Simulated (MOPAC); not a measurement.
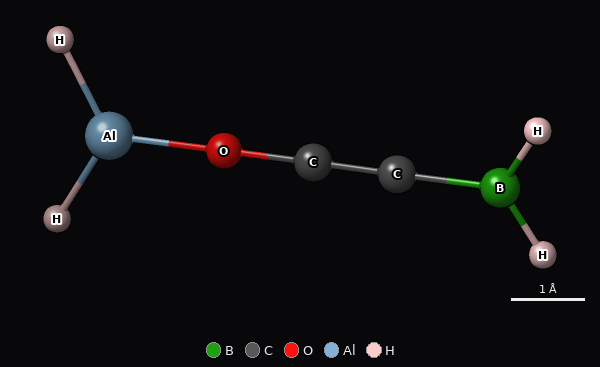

Fig. 1: The structure as given in the input (ball-and-stick view, seen at a tilt). Sticks mark near contacts. Bond lengths as drawn: Al–H 1.53 Å, Al–O 1.66 Å, B–C 1.49 Å, B–H 1.17 Å, C–C 1.21 Å and C–O 1.29 Å.

# C2H4AlBO: excited-state calculation (part 1 of 2)

System: C2H4AlBO, SMILES BC#C[O][AlH2].
Method: PM6-D3H4, closed shell, dispersion D3H4, COSMO solvent dmso (MOPAC 23.2.5).

The geometry comes from this level: GFN2-xTB.

**Output**
```
MOPAC v23.2.5
PM6-D3H4 CALCULATION RESULTS

 *  PM6-D3H4   - CORRECT DISPERSION AND HYDROGEN BOND TERMS USING THE D3H4 METHOD
 *  C.I.=(N,M) - 3 DOUBLY FILLED LEVELS USED IN A C.I. INVOLVING 5 M.O.'S
 *  EPS=46.8   - USE COSMO IMPLICIT SOLVATION MODEL
 *  N**2=2.008 - USED IN COSMO-CI
 *  1SCF       - DO 1 SCF AND THEN STOP
 *  THREADS=1  - MULTI-THREADING NOT USED
 *  AUX        - OUTPUT AUXILIARY INFORMATION
 *  MECI       - M.E.C.I. WORKING TO BE PRINTED
C.I.=(5,3) 1SCF N**2=2.008 MECI EPS=46.8 PM6-D3H4 AUX(PRECISION=6) T=10M THREADS=1
 job C2H4AlBO

   ATOM   CHEMICAL          X               Y               Z
  NUMBER   SYMBOL      (ANGSTROMS)     (ANGSTROMS)     (ANGSTROMS)

     1       B         -2.16965000  *   1.73306000  *   0.51090000  *
     2       C         -1.02363000  *   0.82303000  *   0.23909000  *
     3       C         -0.09698000  *   0.07244000  *   0.02858000  *
     4       O          0.89086000  *  -0.71608000  *  -0.20723000  *
     5      Al          2.16829000  *  -1.73073000  *  -0.51176000  *
     6       H         -2.96595000  *   1.43500000  *   1.31519000  *
     7       H         -2.26113000  *   2.73866000  *  -0.08090000  *
     8       H          3.31464000  *  -1.21920000  *  -1.38739000  *
     9       H          2.14354000  *  -3.13617000  *   0.09353000  *

          CARTESIAN COORDINATES

    NO.       ATOM           X           Y           Z

     1         B         -2.1696      1.7331      0.5109
     2         C         -1.0236      0.8230      0.2391
     3         C         -0.0970      0.0724      0.0286
     4         O          0.8909     -0.7161     -0.2072
     5        Al          2.1683     -1.7307     -0.5118
     6         H         -2.9659      1.4350      1.3152
     7         H         -2.2611      2.7387     -0.0809
     8         H          3.3146     -1.2192     -1.3874
     9         H          2.1435     -3.1362      0.0935

           Empirical Formula: C2 H4 O B Al  =     9 atoms

      MOLECULAR POINT GROUP   :   C2

      RHF CALCULATION, NO. OF DOUBLY OCCUPIED LEVELS = 12

 -------------------------------------------------------------------------------
 C.I.=(5,3) 1SCF N**2=2.008 MECI EPS=46.8 PM6-D3H4 AUX(PRECISION=6) T=10M THREADS=1
 job C2H4AlBO

     1SCF WAS SPECIFIED, SO BFGS WAS NOT USED
     SCF FIELD WAS ACHIEVED

                              PM6-D3H4 CALCULATION

          FINAL HEAT OF FORMATION =         88.80243 KCAL/MOL =     371.54937 KJ/MOL
          VAN DER WAALS AREA      =        140.23 SQUARE ANGSTROMS

          DIELECTRIC ENERGY       =         -0.18362 EV
          COSMO AREA              =        140.23 SQUARE ANGSTROMS
          COSMO VOLUME            =        124.23 CUBIC ANGSTROMS

          IONIZATION POTENTIAL    =          9.496855 EV          STATE:   1 SINGLET A
          HOMO LUMO ENERGIES (EV) =         -9.497 -0.360
          NO. OF FILLED LEVELS    =         12
          MOLECULAR WEIGHT        =         81.8445         POINT GROUP:  C2

          MOLECULAR DIMENSIONS (Angstroms)

            Atom       Atom       Distance
            H     9    H     7     7.34474
            H     8    H     6     4.45647
            H     9    H     6     0.20551

          SCF CALCULATIONS        =          2

          WALL-CLOCK TIME         =      0.027 SECONDS
          COMPUTATION TIME        =      0.025 SECONDS

   ATOM   CHEMICAL          X               Y               Z
  NUMBER   SYMBOL      (ANGSTROMS)     (ANGSTROMS)     (ANGSTROMS)

     1       B         -2.16965000  *   1.73306000  *   0.51090000  *
     2       C         -1.02363000  *   0.82303000  *   0.23909000  *
     3       C         -0.09698000  *   0.07244000  *   0.02858000  *
     4       O          0.89086000  *  -0.71608000  *  -0.20723000  *
     5      Al          2.16829000  *  -1.73073000  *  -0.51176000  *
     6       H         -2.96595000  *   1.43500000  *   1.31519000  *
     7       H         -2.26113000  *   2.73866000  *  -0.08090000  *
     8       H          3.31464000  *  -1.21920000  *  -1.38739000  *
     9       H          2.14354000  *  -3.13617000  *   0.09353000  *

                             CARTESIAN COORDINATES

   1    B       -2.169650000     1.733060000     0.510900000
   2    C       -1.023630000     0.823030000     0.239090000
   3    C       -0.096980000     0.072440000     0.028580000
   4    O        0.890860000    -0.716080000    -0.207230000
   5   Al        2.168290000    -1.730730000    -0.511760000
   6    H       -2.965950000     1.435000000     1.315190000
   7    H       -2.261130000     2.738660000    -0.080900000
   8    H        3.314640000    -1.219200000    -1.387390000
   9    H        2.143540000    -3.136170000     0.093530000

           Empirical Formula: C2 H4 O B Al  =     9 atoms

      MOLECULAR POINT GROUP   :   C2

                  EIGENVALUES
 -30.17886 -26.63952 -21.26339 -18.18941 -15.63589 -15.59223 -14.71446 -13.27942
 -12.46100 -11.67442 -10.46282  -9.49685  -0.35969   0.55072   1.34047   1.77713
   2.47690   3.19653   4.56302   5.33399   5.77989   6.15696   6.25059   6.66722
  99.29610  99.32719  99.48323 101.03922 101.09315

              NET ATOMIC CHARGES AND DIPOLE CONTRIBUTIONS

  ATOM NO.   TYPE          CHARGE      No. of ELECS.   s-Pop       p-Pop       d-Pop
    1          B           0.096639        2.9034     1.09333     1.81003
    2          C          -0.501485        4.5015     1.16452     3.33697
    3          C           0.402321        3.5977     1.04944     2.54824
    4          O          -0.564405        6.5644     1.62648     4.93793
    5         Al           0.671508        2.3285     0.98052     1.30386     0.04412
    6          H           0.036744        0.9633     0.96326
    7          H           0.036372        0.9636     0.96363
    8          H          -0.088681        1.0887     1.08868
    9          H          -0.089014        1.0890     1.08901
 DIPOLE           X         Y         Z       TOTAL
 POINT-CHG.     2.603    -2.087    -0.603     3.390
 HYBRID         0.639    -0.513    -0.145     0.833
 SUM            3.242    -2.601    -0.748     4.223

          ATOMIC ORBITAL ELECTRON POPULATIONS

     Atom    s        px        py        pz      x^2-y^2     xz        z^2       yz        xy
    1  B   1.09333   0.59203   0.69035   0.52765
    2  C   1.16452   1.08524   1.10118   1.15054
    3  C   1.04944   0.80012   0.85801   0.89011
    4  O   1.62648   1.50347   1.63627   1.79818
    5 Al   0.98052   0.42386   0.57042   0.30957   0.01222   0.00849   0.00422   0.00668   0.01251
    6  H   0.96326
    7  H   0.96363
    8  H   1.08868
    9  H   1.08901

          MULTI-ELECTRON CONFIGURATION INTERACTION CALCULATION

          COMPONENT OF SPIN  =  0.0

           NO OF CONFIGURATIONS CONSIDERED = 100

 CONFIGURATIONS CONSIDERED IN C.I.
 M.O. NUMBER :        10  11  12  13  14
          ENERGY

              1        1   1   1   0   0
          0.0000       1   1   1   0   0

              2        1   1   1   0   0
          3.4498       1   1   0   1   0

              3        1   1   1   0   0
          4.1204       1   1   0   0   1

              4        1   1   1   0   0
          4.5604       1   0   1   1   0

              5        1   1   1   0   0
          4.7222       1   0   1   0   1

              6        1   1   1   0   0
          7.9604       1   0   0   1   1

              7        1   1   1   0   0
          7.7176       0   1   1   1   0

              8        1   1   1   0   0
          7.4228       0   1   1   0   1

              9        1   1   1   0   0
          9.6044       0   1   0   1   1

             10        1   1   1   0   0
         10.7668       0   0   1   1   1

             11        1   1   0   1   0
          3.4498       1   1   1   0   0

             12        1   1   0   1   0
          8.6560       1   1   0   1   0

             13        1   1   0   1   0
          7.2602       1   1   0   0   1

             14        1   1   0   1   0
          9.3874       1   0   1   1   0

             15        1   1   0   1   0
          7.4828       1   0   1   0   1

             16        1   1   0   1   0
         12.4773       1   0   0   1   1

             17        1   1   0   1   0
         12.3730       0   1   1   1   0

             18        1   1   0   1   0
         10.0119       0   1   1   0   1

             19        1   1   0   1   0
         13.9499       0   1   0   1   1

             20        1   1   0   1   0
         14.7331       0   0   1   1   1

             21        1   1   0   0   1
          4.1204       1   1   1   0   0

             22        1   1   0   0   1
          7.2602       1   1   0   1   0

             23        1   1   0   0   1
         10.3751       1   1   0   0   1

             24        1   1   0   0   1
          7.9526       1   0   1   1   0

             25        1   1   0   0   1
         10.5588       1   0   1   0   1

             26        1   1   0   0   1
         13.4869       1   0   0   1   1

             27        1   1   0   0   1
         10.1547       0   1   1   1   0

             28        1   1   0   0   1
         12.3042       0   1   1   0   1

             29        1   1   0   0   1
         14.1759       0   1   0   1   1

             30        1   1   0   0   1
         14.9201       0   0   1   1   1

             31        1   0   1   1   0
          4.5604       1   1   1   0   0

             32        1   0   1   1   0
          9.3874       1   1   0   1   0

             33        1   0   1   1   0
          7.9526       1   1   0   0   1

             34        1   0   1   1   0
         11.2935       1   0   1   1   0

             35        1   0   1   1   0
          9.3500       1   0   1   0   1

             36        1   0   1   1   0
         13.9653       1   0   0   1   1

             37        1   0   1   1   0
         13.0035       0   1   1   1   0

             38        1   0   1   1   0
         10.6034       0   1   1   0   1

             39        1   0   1   1   0
         14.1622       0   1   0   1   1

             40        1   0   1   1   0
         16.1201       0   0   1   1   1

             41        1   0   1   0   1
          4.7222       1   1   1   0   0

             42        1   0   1   0   1
          7.4828       1   1   0   1   0

             43        1   0   1   0   1
         10.5588       1   1   0   0   1

             44        1   0   1   0   1
          9.3500       1   0   1   1   0

             45        1   0   1   0   1
         11.9171       1   0   1   0   1

             46        1   0   1   0   1
         14.4661       1   0   0   1   1

             47        1   0   1   0   1
         10.2763       0   1   1   1   0

             48        1   0   1   0   1
         12.3869       0   1   1   0   1

             49        1   0   1   0   1
         13.8794       0   1   0   1   1

             50        1   0   1   0   1
         15.7983       0   0   1   1   1

             51        1   0   0   1   1
          7.9604       1   1   1   0   0

             52        1   0   0   1   1
         12.4773       1   1   0   1   0

             53        1   0   0   1   1
         13.4869       1   1   0   0   1

             54        1   0   0   1   1
         13.9653       1   0   1   1   0

             55        1   0   0   1   1
         14.4661       1   0   1   0   1

             56        1   0   0   1   1
         18.7715       1   0   0   1   1

             57        1   0   0   1   1
         14.7202       0   1   1   1   0

             58        1   0   0   1   1
         14.7644       0   1   1   0   1

             59        1   0   0   1   1
         18.0132       0   1   0   1   1

             60        1   0   0   1   1
         19.5530       0   0   1   1   1

             61        0   1   1   1   0
          7.7176       1   1   1   0   0

             62        0   1   1   1   0
         12.3730       1   1   0   1   0

             63        0   1   1   1   0
         10.1547       1   1   0   0   1

             64        0   1   1   1   0
         13.0035       1   0   1   1   0
```
